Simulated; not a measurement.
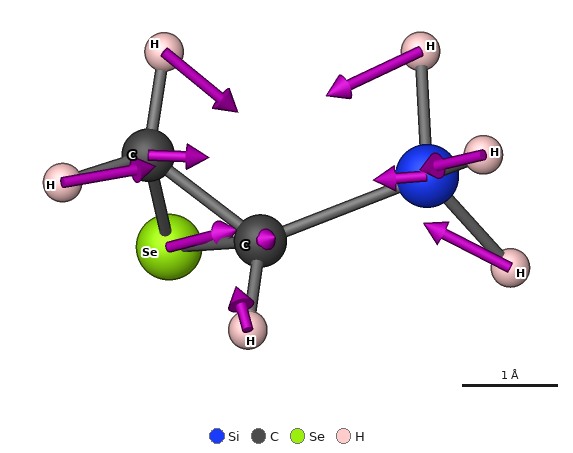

A relaxation of C$_{2}$H$_{6}$SeSi. The starting structure is drawn; purple arrows show the displacements, magnified 30 times. The two geometries are superimposed by the best rigid fit.

The picture is a ball-and-stick view, seen face on.

The start comes from PBE-D4/def2-SVP.

All numbers below come from an electronic-structure code, RKS PBE0-D4/def2-TZVP. (force threshold 0.005 eV/Å; at most 150 steps)

**Describe the change and its energy.**

The energy falls by 1.03 kcal/mol in 5 accepted moves (6 points after the start). The largest force component goes from 0.62 to 0.0012 eV/Å. The line search rejected the trial step at point 5 of the run, counted from 0. An H atom moves most after the best rigid fit: 0.039 Å. Largest moves by element: H 0.039 Å, Se 0.033 Å, C 0.022 Å, Si 0.019 Å. Among the contacts that change: C–Si 1.889 → 1.865 Å, C–Se 2.001 → 1.978 Å, C–Se 1.978 → 1.957 Å, C–H 1.103 → 1.084 Å. The run took 34 s on 4 threads of Intel Xeon Platinum 8375C @ 2.90GHz, with other jobs on the host.
